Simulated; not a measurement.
System: MgCd$_{5}$O$_{6}$, space group Pmmm, 12 atoms in the cell.

```yaml
crystal:
  lattice:
    - [3.29999, 0.00000, 0.00000]
    - [0.00000, 4.70453, 0.00000]
    - [0.00000, 0.00000, 10.02560]
  atoms:
    - { symbol: Mg, position: [0.50000, 0.50000, 0.50000] }
    - { symbol: Cd, position: [0.00000, 0.00000, 0.00000] }
    - { symbol: Cd, position: [0.50000, 0.50000, 0.17325] }
    - { symbol: Cd, position: [0.00000, 0.00000, 0.33816] }
    - { symbol: Cd, position: [0.00000, 0.00000, 0.66183] }
    - { symbol: Cd, position: [0.50000, 0.50000, 0.82676] }
    - { symbol: O, position: [0.00000, 0.50000, 0.00000] }
    - { symbol: O, position: [0.50000, 0.00000, 0.16858] }
    - { symbol: O, position: [0.00000, 0.50000, 0.35350] }
    - { symbol: O, position: [0.50000, 0.00000, 0.50000] }
    - { symbol: O, position: [0.00000, 0.50000, 0.64650] }
    - { symbol: O, position: [0.50000, 0.00000, 0.83142] }
```

Level of theory: DFT r2SCAN, scalar-relativistic, plane waves, PAW, no spin polarisation, 12×8×4 k mesh, 500 eV cutoff.

What will the band structure look like? The path is Γ–X–S–Y–Γ–Z–U–R–T–Z|X–U|Y–T|S–R.

A semiconductor. The gap along this path is 0.22 eV and indirect, from the valence-band top at T to the conduction-band bottom at Γ; the smallest direct gap is 0.50 eV, at Γ. It is not wide against the smearing used. The top valence level at T is a single band, not degenerate (spin aside). The next level lies only 0.07 eV lower. The direct gaps are 5.10 eV at U, 4.63 eV at X and 4.08 eV at T.

The structure is an invented one, so it need not be a known or stable phase. The cell is at −5 GPa in this functional.

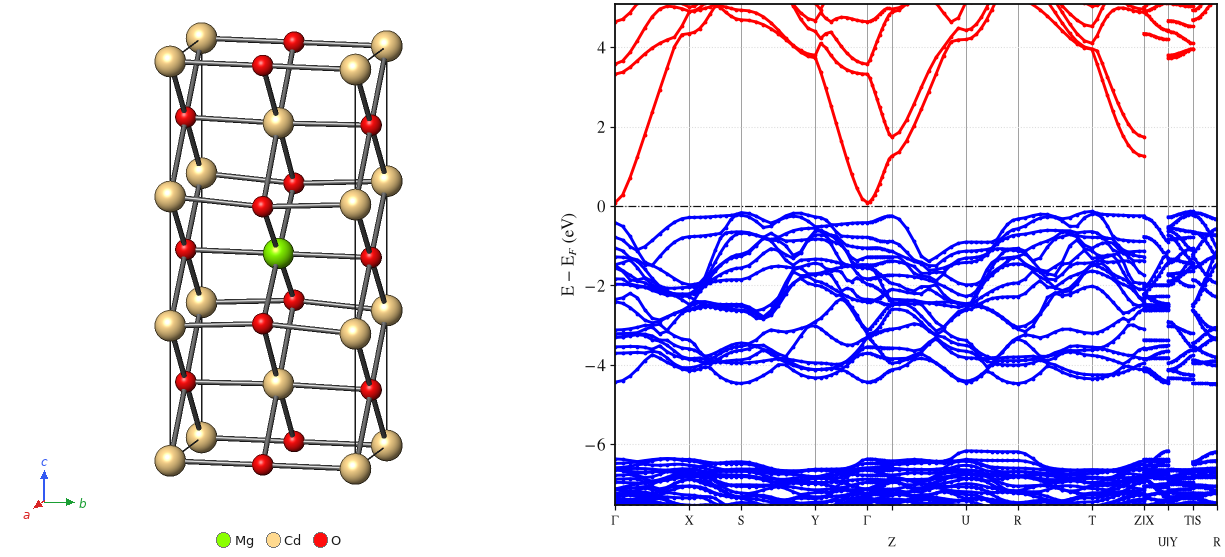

Band structure, beside the structure. Energies are counted from the Fermi level.

Timing: the r2SCAN single point behind this (12 atoms in its input) took 33 s of wall time on 4 threads of AMD EPYC 9R45 (Zen 5), with a peak memory of 2.5 GiB. Command: `dft run input.yaml --threads 4 --pin off --max-ram 8192MiB --backend cpu --events-out ev --progress --plain --runs-dir out`. The host was shared, and the program was a development build.
